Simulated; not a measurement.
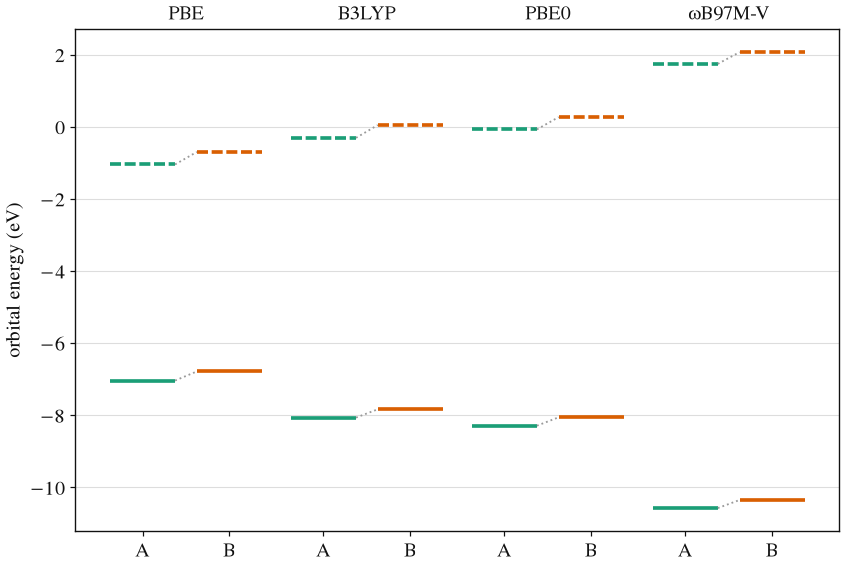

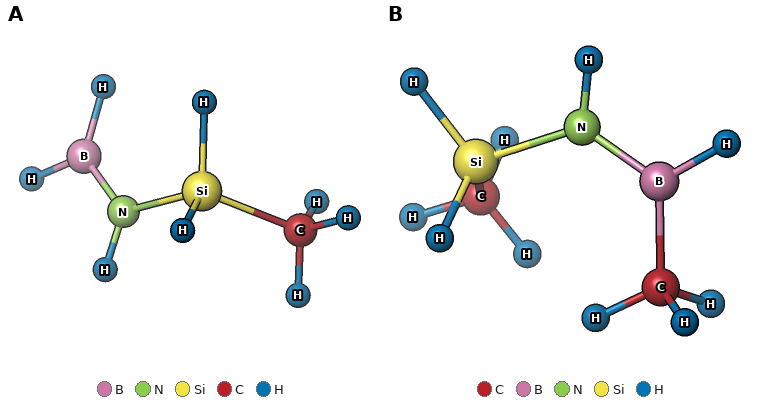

One change: A, CH₈BNSi (SMILES BN[SiH2]C), becomes B, C₂H₁₀BNSi (SMILES CBN[SiH2]C). H on B is replaced by CH₃. HOMO (solid) and LUMO (dashed) computed in def2-TZVPP at PBE0-D4/def2-TZVP geometries, both minima by their frequencies, gas phase. Empty levels above zero depend strongly on the basis.

Q: What does the change do to HOMO and LUMO?

A: PBE: the HOMO rises by 0.25 eV, the LUMO rises by 0.35 eV, and the separation goes from 5.99 to 6.09 eV. B3LYP: the HOMO rises by 0.23 eV, the LUMO rises by 0.35 eV, and the separation goes from 7.76 to 7.88 eV. PBE0: the HOMO rises by 0.23 eV, the LUMO rises by 0.34 eV, and the separation goes from 8.22 to 8.33 eV. ωB97M-V: the HOMO rises by 0.22 eV, the LUMO rises by 0.32 eV, and the separation goes from 12.32 to 12.42 eV.

Q: Do the functionals agree on the effect?

A: They agree on the direction for both levels; the HOMO shift lies between 0.22 and 0.25 eV and the LUMO shift between 0.32 and 0.35 eV, while the separations themselves differ by up to 6.3 eV between functionals.

Note: one conformer of each flexible molecule.
